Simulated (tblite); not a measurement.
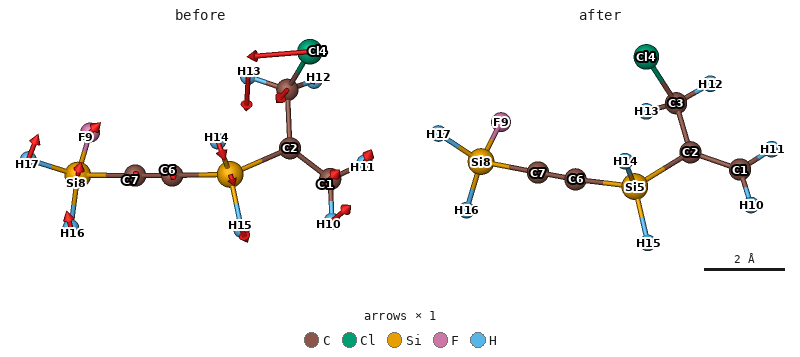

The structure of C$_{5}$H$_{8}$ClFSi$_{2}$ before (left) and after (right) a relaxation, at one scale. The red arrows give the displacements, at their true length.

The picture is a ball-and-stick view, seen at a tilt.

Method: GFN2-xTB geometry optimisation, gas phase in tblite. 

Question: Summarise the run.

Answer: Over 182 geometry steps the energy falls by 3.47 kcal/mol. The largest move after the best rigid fit is that of Cl4, 1.75 Å. By element the largest moves are Cl 1.75 Å, H 1.29 Å, C 0.63 Å, F 0.43 Å, Si 0.40 Å. Near-neighbour distances that change, for instance: Si5–H15 1.496 → 1.467 Å, Si8–H17 1.481 → 1.455 Å, Si5–C6 1.879 → 1.853 Å, C7–Si8 1.872 → 1.846 Å. Bond angles that change, for instance: H16–Si8–H17 109.5° → 116.3°, F9–Si8–H16 109.0° → 104.9°, C2–Si5–C6 109.4° → 105.5°. Among other motions, groups turn about C2–Si5 by about 35°, C2–C3 by about 25°. The run took 4.7 s on 1 thread of AMD EPYC, on a shared host.
